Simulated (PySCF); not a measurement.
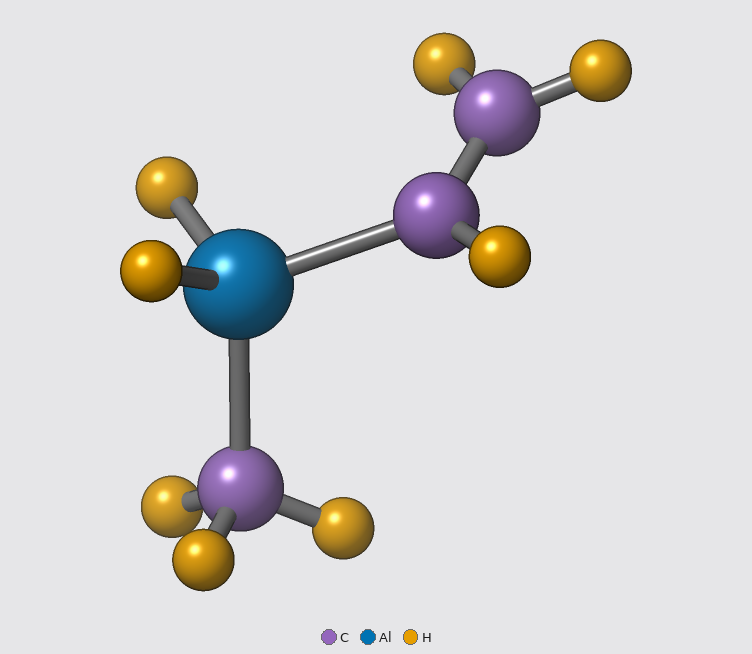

State: charge −1, singlet. The geometry was computed by an optimisation with GFN2-xTB. No frequency run is at hand to confirm it as a minimum. Level of theory: ωB97X-D/def2-SVPD, gas phase (PySCF 2.14.0).

Computed properties:

The species is C3H8Al(-) (`C=[CH][AlH2-][CH3]`).
- HOMO energy (Kohn–Sham orbital): −4.20 eV
- mean static polarisability: 84.2 bohr³

The geometry is semi-empirical. Around Al such bond lengths and angles can be off by a tenth of an ångström or more and by several degrees, and values that hang on the shape move with them.

Cost: the TDDFT wB97X-D/def2-SVPD run behind this (12 atoms in its input) took 12 s on one thread of Intel Xeon Platinum 8488C, with a peak memory of 0.6 GiB. The host was shared with other jobs.
